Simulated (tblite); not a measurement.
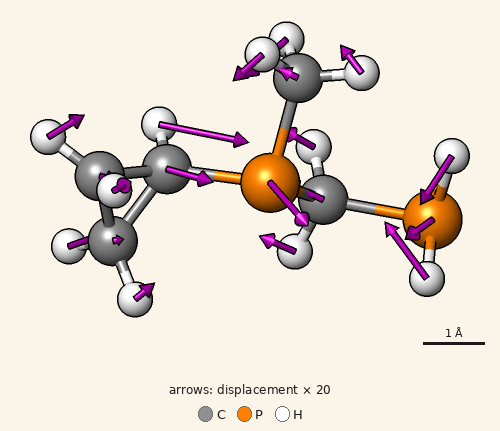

This is a relaxation of C₅H₁₂P₂. The starting structure is drawn; purple arrows show the displacements, 20 times their true length. The two geometries are superimposed by the best rigid fit.

The picture is a ball-and-stick view, seen at a tilt.

Computed with tblite 0.8.0, GFN2-xTB geometry optimisation, gas phase. 

**What did the optimiser do to the structure, and how much energy did it gain?**

After 34 geometry steps the energy has fallen by 0.077 eV. The atom that moves furthest after the best rigid fit is an H atom (0.078 Å). By element the largest moves are H 0.078 Å, P 0.073 Å, C 0.045 Å. Some distances before and after: H–P 1.421 → 1.393 Å, C–P 1.828 → 1.849 Å, C–H 1.099 → 1.080 Å, C–P 1.845 → 1.859 Å. Among the angles between lasting bonds that change: H–P–H 94.8° → 91.5°, C–P–C 100.4° → 97.4°, P–C–H 109.1° → 111.4°.
